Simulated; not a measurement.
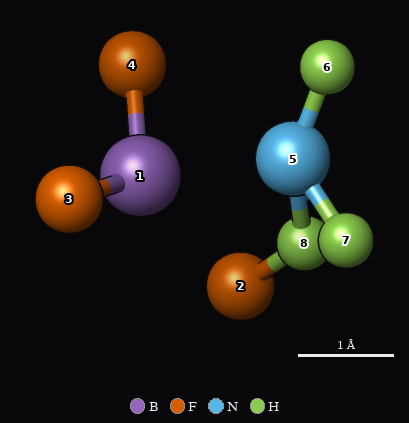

**Figure 1.** The input geometry (ball-and-stick view, seen at a tilt; atoms are numbered from 1 in the order of the input). Bond lengths as drawn: B–F 1.32 Å, F–H 1.08 Å and H–N 1.06 to 1.17 Å.

BNH3F3: geometry relaxation

BNH3F3, computed with RKS PBE-D4/cc-pVDZ.

The input holds or restrains some coordinates. It belongs to a series of runs on one base structure; here: pulled along the bonds that form and break, towards end A. Figures and captions count atoms from 1; the log counts them from 0 in places.

**The program's output**
```
The last accepted step is kept in [file] (removed where the run ends without a failure and the disk answers)
Engine: dft, x86_64-unknown-linux-gnu
Functional definition: PBE
  parameter kappa = 0.804
  parameter beta = 0.06672455060314922
  exchange = pbe_x(kappa = kappa, mu = beta*pi^2/3)
  correlation = pbe_c(beta = beta)
934 factors; their error is unknown
mean field evaluation 1: about -10347.7318 eV, gradient 6.8e1 eV
mean field evaluation 2: about -10289.2392 eV, gradient 1.4e2 eV
mean field evaluation 4: about -10355.7801 eV, gradient 1.3e1 eV
mean field evaluation 8: about -10356.1600 eV, gradient 1.1e-1 eV
mean field evaluation 16: about -10356.1039 eV, gradient 1.5e-3 eV
mean field -10356.10386186 eV, -380.5797973041 hartree, gradient 1.7e-5 eV, S^2 0.000000; 0 other end points of the search recorded, 0 dependent functions left out
the calculation of the forces begins
reference -10356.10389127 eV, -380.5797983848 hartree; 21, 21 occupied and 64, 64 virtual orbitals, 934 factors
relax step   1: F+E_penalty+E_count = -10356.20963507 eV  Δ(F+E_penalty+E_count) = +0.000e0 eV  max|allowed force component| = 6.480e0 eV/Å  E_restraint = 30.31610183 eV  max|allowed force component, restraints' pulls added| = 3.733e1 eV/Å  Δτ_max = 0.0000 Å  (29 SCF iters, accepted)
  distance B 0 - N 4 = 1.8500 Å
  distance H 7 - F 1 = 1.0825 Å
  distance B 0 - F 1 = 1.6700 Å
  distance H 7 - N 4 = 1.1696 Å
these checks for a lower state are left out or cut short: starts, cluster_reference, orbital_swaps, neighbouring_geometries, increment
934 factors; their error is unknown
mean field -10356.82657048 eV, -380.6063563561 hartree, gradient 2.4e-5 eV, S^2 0.000000; 0 other end points of the search recorded, 0 dependent functions left out
[... from here on the field's lines of each further geometry are left out, up to the last ...]
relax step   2: F+E_penalty+E_count = -10356.93485788 eV  Δ(F+E_penalty+E_count) = -7.252e-1 eV  max|allowed force component| = 4.275e0 eV/Å  E_restraint = 15.54874351 eV  max|allowed force component, restraints' pulls added| = 2.451e1 eV/Å  Δτ_max = 0.1947 Å  (33 SCF iters, accepted)
relax step   3: F+E_penalty+E_count = -10357.50549227 eV  Δ(F+E_penalty+E_count) = -5.706e-1 eV  max|allowed force component| = 4.310e0 eV/Å  E_restraint = 5.44871643 eV  max|allowed force component, restraints' pulls added| = 1.382e1 eV/Å  Δτ_max = 0.1948 Å  (34 SCF iters, accepted)
relax step   4: F+E_penalty+E_count = -10358.42227720 eV  Δ(F+E_penalty+E_count) = -9.168e-1 eV  max|allowed force component| = 3.409e0 eV/Å  E_restraint = 0.91750957 eV  max|allowed force component, restraints' pulls added| = 5.054e0 eV/Å  Δτ_max = 0.1949 Å  (32 SCF iters, accepted)
relax step   5: F+E_penalty+E_count = -10359.54263216 eV  Δ(F+E_penalty+E_count) = -1.120e0 eV  max|allowed force component| = 3.633e0 eV/Å  E_restraint = 0.10221239 eV  max|allowed force component, restraints' pulls added| = 3.523e0 eV/Å  Δτ_max = 0.1950 Å  (33 SCF iters, accepted)
relax step   6: F+E_penalty+E_count = -10360.04072995 eV  Δ(F+E_penalty+E_count) = -4.981e-1 eV  max|allowed force component| = 2.559e0 eV/Å  E_restraint = 0.02942835 eV  max|allowed force component, restraints' pulls added| = 2.049e0 eV/Å  Δτ_max = 0.1947 Å  (32 SCF iters, accepted)
relax step   7: F+E_penalty+E_count = -10360.30688295 eV  Δ(F+E_penalty+E_count) = -2.662e-1 eV  max|allowed force component| = 1.464e0 eV/Å  E_restraint = 0.02236986 eV  max|allowed force component, restraints' pulls added| = 6.902e-1 eV/Å  Δτ_max = 0.2000 Å  (31 SCF iters, accepted)
relax step   8: F+E_penalty+E_count = -10360.29676634 eV  Δ(F+E_penalty+E_count) = +1.012e-2 eV  max|allowed force component| = 1.586e0 eV/Å  E_restraint = 0.04558991 eV  max|allowed force component, restraints' pulls added| = 1.946e0 eV/Å  Δτ_max = 0.1972 Å  (34 SCF iters, rejected (line search))
relax step   9: F+E_penalty+E_count = -10360.37537260 eV  Δ(F+E_penalty+E_count) = -6.849e-2 eV  max|allowed force component| = 9.292e-1 eV/Å  E_restraint = 0.01728438 eV  max|allowed force component, restraints' pulls added| = 4.038e-1 eV/Å  Δτ_max = 0.0986 Å  (26 SCF iters, accepted)
relax step  10: F+E_penalty+E_count = -10360.39201012 eV  Δ(F+E_penalty+E_count) = -1.664e-2 eV  max|allowed force component| = 8.015e-1 eV/Å  E_restraint = 0.01468939 eV  max|allowed force component, restraints' pulls added| = 1.829e-1 eV/Å  Δτ_max = 0.1000 Å  (27 SCF iters, accepted)
the calculation of the forces begins
reference -10360.30191763 eV, -380.7340730081 hartree; 21, 21 occupied and 64, 64 virtual orbitals, 934 factors
relax step  11: F+E_penalty+E_count = -10360.40001741 eV  Δ(F+E_penalty+E_count) = -8.007e-3 eV  max|allowed force component| = 6.772e-1 eV/Å  E_restraint = 0.01113267 eV  max|allowed force component, restraints' pulls added| = 4.109e-2 eV/Å  Δτ_max = 0.1018 Å  (27 SCF iters, accepted)
```

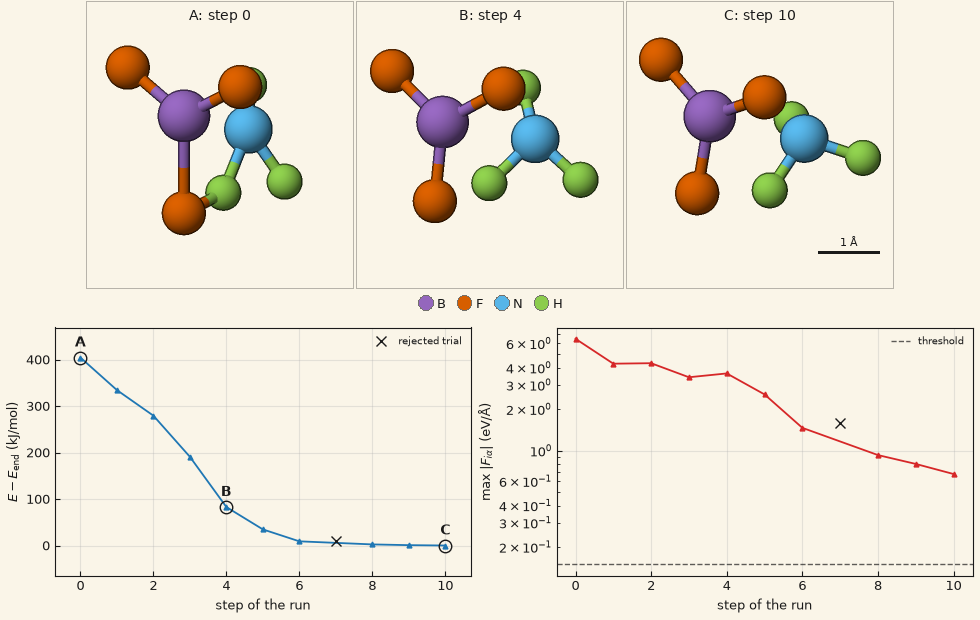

**Figure 2.** Frames of the restrained relaxation (ball-and-stick view, seen at a tilt) above the curves, on which the letters mark them (the first geometry is step 0 here and step 1 in the log).

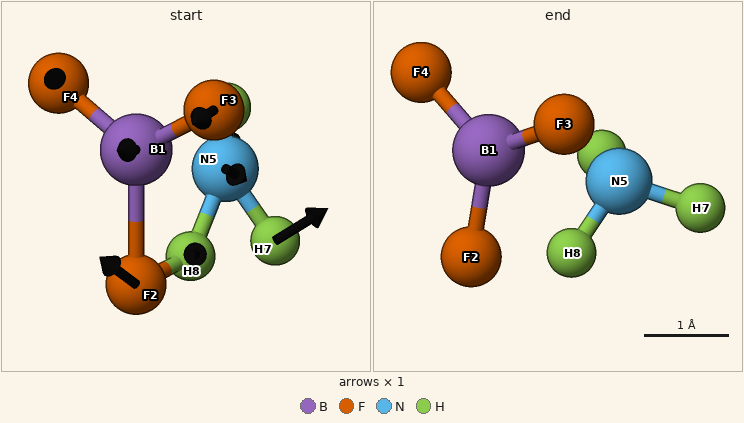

**Figure 3.** Before (left) and after (right) the restrained relaxation, at one scale (ball-and-stick view, seen at a tilt). The black arrows give the displacements, at true length. Over 10 geometry steps the energy falls by 404.3 kJ/mol. Largest force component: 6.5 eV/Å at the start, 0.68 eV/Å at the end. The line search rejected the trial step at point 7 (counted from 0) and went back. The atom that moves furthest after the best rigid fit is H7 (0.80 Å). By element the largest moves are H 0.80 Å, F 0.72 Å, N 0.46 Å, B 0.44 Å. Distances before and after: F2–H8 1.082 → 2.129 Å, B1–F2 1.670 → 1.335 Å, N5–H8 1.170 → 1.045 Å, N5–H6 1.060 → 1.030 Å. Bonds break: F2–H8 (1.08 → 2.13 Å). Among the angles that change: H7–N5–H8 59.1° → 105.4°, H6–N5–H8 144.1° → 105.9°, H6–N5–H7 120.0° → 106.2°. (Atoms are counted from 1 in the order of the input.)

```
  distance B 0 - N 4 = 2.7360 Å
  distance H 7 - F 1 = 2.1288 Å
  distance B 0 - F 1 = 1.3352 Å
  distance H 7 - N 4 = 1.0446 Å
934 factors; their error is unknown
mean field -10360.30188471 eV, -380.7340717984 hartree, gradient 9.8e-6 eV, S^2 0.000000; 1 other end points of the search recorded, 0 dependent functions left out
the calculation of the forces begins
reference -10360.30191763 eV, -380.7340730081 hartree; 21, 21 occupied and 64, 64 virtual orbitals, 934 factors
Total energy: -10360.40005033 eV, -380.7376793181 hartree
Atom 0 at     0.016964     0.432285    -0.072050 Å, force     0.093081    -0.475896    -0.271530 eV/Å
Atom 1 at    -0.178773     0.547471     1.243643 Å, force    -0.083414     0.340365     0.410600 eV/Å
Atom 2 at     1.243533     0.593381    -0.573821 Å, force     0.011428     0.006875    -0.013716 eV/Å
Atom 3 at    -1.035800     0.319104    -0.885602 Å, force    -0.013141     0.008620    -0.029313 eV/Å
Atom 4 at     0.118449    -2.156602     0.807071 Å, force    -0.154414     0.677155     0.226827 eV/Å
Atom 5 at    -0.623940    -2.863771     0.706607 Å, force     0.036714     0.008629     0.020624 eV/Å
Atom 6 at     0.954216    -2.661252     1.135401 Å, force    -0.026847    -0.015598    -0.020533 eV/Å
Atom 7 at    -0.171049    -1.550117     1.606750 Å, force     0.136592    -0.550150    -0.322958 eV/Å
Dipole moment:    -0.036475    -0.371404     0.317922 e Å
```

**Trajectory as extended XYZ (Å, eV, eV/Å), 11 frames, from step=1 to step=11**
```
8
Properties=species:S:1:pos:R:3:forces:R:3 step=1 energy=-10356.20963
B     0.0000    0.0000    0.0000    0.7083  -6.3599   1.7888
F     0.0000    0.0000    1.6700    0.2268   6.4802   0.6615
F     1.1431    0.0000   -0.6600    1.3011   2.4680  -0.3273
F    -1.1431    0.0000   -0.6600   -1.1575   1.6136   0.0662
N     0.0773   -1.7539    0.5833    0.1183  -1.9313  -1.5791
H    -0.4410   -2.5119    0.0539    0.6252   0.6068   1.6323
H     0.6400   -2.0009    1.4471    1.2170  -2.3219  -1.8826
H     0.0473   -1.0728    1.5337   -3.0393  -0.5554  -0.3598
8
Properties=species:S:1:pos:R:3:forces:R:3 step=2 energy=-10356.93486
B     0.0010    0.1134    0.0194    0.6298  -4.2754   2.2283
F    -0.0010    0.1840    1.6064    0.1378   2.7943  -2.2770
F     1.1495    0.0347   -0.6557    0.3704   1.8440   0.1840
F    -1.1486    0.0239   -0.6517   -0.3689   1.2119   0.4305
N     0.0875   -1.9002    0.6280    1.2581   2.8549   1.0023
H    -0.4467   -2.5445    0.0668   -0.6726  -0.8517   1.1099
H     0.6697   -2.0561    1.4475    2.4699  -3.6418  -0.7510
H     0.0123   -1.1948    1.5073   -3.8246   0.0637  -1.9270
8
Properties=species:S:1:pos:R:3:forces:R:3 step=3 energy=-10357.50549
B     0.0010    0.2447    0.0476    0.5065  -3.4827   1.4220
F     0.0065    0.3538    1.5111   -0.0257   1.6384  -2.7297
F     1.1465    0.0523   -0.6465   -0.2573   1.6747   0.5362
F    -1.1468    0.0348   -0.6401    0.2124   1.2072   0.7326
N     0.1075   -2.0064    0.6808    1.0080   3.4037   0.7660
H    -0.4578   -2.5603    0.0783   -0.8822  -1.0932   0.7528
H     0.7122   -2.1103    1.4500    3.6813  -4.3095   0.1310
H    -0.0455   -1.3481    1.4868   -4.2429   0.9615  -1.6108
8
Properties=species:S:1:pos:R:3:forces:R:3 step=4 energy=-10358.42228
B     0.0023    0.3479    0.0594    0.4003  -3.3427  -0.7856
F     0.0216    0.5144    1.4017   -0.1327   1.1943  -0.5137
F     1.1373    0.0916   -0.6362   -0.2136   1.4690   0.4348
F    -1.1392    0.0642   -0.6247    0.2024   1.1651   0.6783
N     0.1255   -2.1046    0.7325    0.5655   3.2721   1.3666
H    -0.4696   -2.5867    0.0873   -0.2958  -0.9672   0.6287
H     0.7981   -2.2039    1.4566    2.6944  -3.4087  -0.5296
H    -0.1525   -1.4625    1.4913   -3.2205   0.6181  -1.2795
8
Properties=species:S:1:pos:R:3:forces:R:3 step=5 energy=-10359.54263
B     0.0117    0.3551    0.0371    0.3022  -1.8894  -1.3648
F     0.0396    0.6172    1.3342   -0.1433   0.7187   0.6031
F     1.1494    0.2162   -0.6680   -0.1308   0.6491   0.2400
F    -1.1458    0.1631   -0.6340    0.1751   0.4920   0.4731
N     0.1158   -2.1957    0.8272   -0.0728   3.6330   2.6095
H    -0.4548   -2.6582    0.1243    0.4240  -0.6026   0.6016
H     0.9300   -2.3469    1.4422    0.0599  -1.6160  -1.4686
H    -0.3223   -1.4903    1.5050   -0.6144  -1.3847  -1.6940
8
Properties=species:S:1:pos:R:3:forces:R:3 step=6 energy=-10360.04073
B     0.0271    0.3285    0.0039    0.4027  -0.1629  -1.7218
F     0.0211    0.5998    1.2934   -0.0277   0.2943   1.0777
F     1.1763    0.4044   -0.7100   -0.4667  -0.1341   0.4339
F    -1.1381    0.2745   -0.6772    0.2647  -0.2125   0.3089
N     0.1044   -2.2279    0.9441   -0.9501   2.5586   0.2041
H    -0.4383   -2.7371    0.2697    0.0621  -0.6711  -0.0721
H     0.9721   -2.4844    1.3679    0.5567  -0.7221  -0.0347
H    -0.4009   -1.4973    1.4762    0.1583  -0.9502  -0.1960
8
Properties=species:S:1:pos:R:3:forces:R:3 step=7 energy=-10360.30688
B     0.0313    0.3976   -0.0490    0.3577  -0.5123  -0.7462
F    -0.0541    0.5523    1.2758    0.0426   0.4029   0.2474
F     1.2161    0.5386   -0.6912   -0.6902  -0.0366   0.4484
F    -1.1041    0.2796   -0.7667    0.3791   0.0098   0.2085
N     0.1387   -2.1628    0.8883   -0.3723   1.4642  -0.4371
H    -0.5295   -2.7933    0.4386    0.1431  -0.2479   0.3219
H     0.9565   -2.6080    1.2981   -0.0550  -0.3502   0.1004
H    -0.3312   -1.5434    1.5741    0.1949  -0.7300  -0.1433
8
Properties=species:S:1:pos:R:3:forces:R:3 step=8 energy=-10360.29677 accepted=F
B     0.0358    0.4283   -0.0768    0.0942  -0.2285   0.0387
F    -0.1026    0.5372    1.2677    0.1572   0.2975  -0.4478
F     1.2308    0.6436   -0.6661   -0.6067  -0.1458   0.3753
F    -1.0774    0.3049   -0.8226    0.3984  -0.0200   0.1664
N     0.1699   -2.1309    0.7997   -1.5861  -0.8320   0.5522
H    -0.5966   -2.8851    0.5997    1.3810   1.4325   0.3393
H     0.9154   -2.6844    1.2792   -0.2468   0.2954  -0.2723
H    -0.2518   -1.5531    1.5872    0.4088  -0.7991  -0.7519
8
Properties=species:S:1:pos:R:3:forces:R:3 step=9 energy=-10360.37537
B     0.0298    0.4188   -0.0615    0.2120  -0.4781  -0.5300
F    -0.0844    0.5506    1.2637    0.0171   0.3790   0.2786
F     1.2194    0.5904   -0.6670   -0.4038  -0.0298   0.2588
F    -1.0842    0.2832   -0.8006    0.2387   0.0115   0.1244
N     0.1509   -2.1525    0.8482   -0.3567   0.9292  -0.1557
H    -0.5624   -2.8228    0.5268    0.1555  -0.0172   0.2239
H     0.9327   -2.6579    1.2770   -0.0587  -0.1383   0.0442
H    -0.2782   -1.5493    1.5815    0.1960  -0.6564  -0.2443
8
Properties=species:S:1:pos:R:3:forces:R:3 step=10 energy=-10360.39201
B     0.0345    0.4261   -0.0622    0.0556  -0.4872  -0.4524
F    -0.1053    0.5529    1.2602    0.0034   0.3482   0.3488
F     1.2315    0.6071   -0.6365   -0.1815  -0.0207   0.1354
F    -1.0605    0.2847   -0.8230    0.1467   0.0286   0.0704
N     0.1260   -2.1572    0.8226   -0.2908   0.8015   0.0083
H    -0.5886   -2.8693    0.6113    0.1266   0.0306   0.1196
H     0.9452   -2.6348    1.2179   -0.0467  -0.0832   0.0341
H    -0.2592   -1.5490    1.5776    0.1865  -0.6178  -0.2642
8
Properties=species:S:1:pos:R:3:forces:R:3 step=11 energy=-10360.40002
B     0.0170    0.4323   -0.0721    0.0931  -0.4759  -0.2715
F    -0.1788    0.5475    1.2436   -0.0834   0.3404   0.4106
F     1.2435    0.5934   -0.5738    0.0114   0.0069  -0.0137
F    -1.0358    0.3191   -0.8856   -0.0131   0.0086  -0.0293
N     0.1184   -2.1566    0.8071   -0.1544   0.6772   0.2268
H    -0.6239   -2.8638    0.7066    0.0367   0.0086   0.0206
H     0.9542   -2.6613    1.1354   -0.0268  -0.0156  -0.0205
H    -0.1710   -1.5501    1.6067    0.1366  -0.5502  -0.3230
```

The run was set up as follows.

**Input**
```yaml
crystal:
  periodic: [false, false, false]
  atoms:
    - { symbol: B, position_ang: [0.0, 0.0, 0.0] }
    - { symbol: F, position_ang: [0.0, 0.0, 1.67] }
    - { symbol: F, position_ang: [1.1431, 0.0, -0.66] }
    - { symbol: F, position_ang: [-1.1431, 0.0, -0.66] }
    - { symbol: "N", position_ang: [0.0773, -1.7539, 0.5833] }
    - { symbol: H, position_ang: [-0.441, -2.5119, 0.0539] }
    - { symbol: H, position_ang: [0.64, -2.0009, 1.4471] }
    - { symbol: H, position_ang: [0.0473, -1.0728, 1.5337] }
basis:
  gaussian: { orbitals: cc-pVDZ }
hamiltonian:
  xc: pbe
  dispersion: d4
relax:
  f_tol: 0.15
  max_steps: 25
  restrain:
    - { distance: [0, 4], at: 2.75, k: 30.0 }
    - { distance: [7, 1], at: 2.12, k: 30.0 }
    - { distance: [0, 1], at: 1.32, k: 30.0 }
    - { distance: [7, 4], at: 1.06, k: 30.0 }
```

Run as:
```bash
dft run input.yaml --threads 2 --pin off --max-ram 3072MiB --backend cpu --events-out ev --progress --plain --runs-dir out
```

**Results in brief**

- outcome: converged under the restraints of the input
- total energy: −10360.4001 eV
- mean-field energy: −10360.3019 eV
- largest force (length of the vector) at the end, held atoms and coordinates included: 0.731 eV/Å
- hardware: 2 threads of AMD EPYC (Zen 5), 64 GiB of memory available, shared host
- wall time: 6 s (CPU time 11 s)
- peak memory: 0.14 GiB
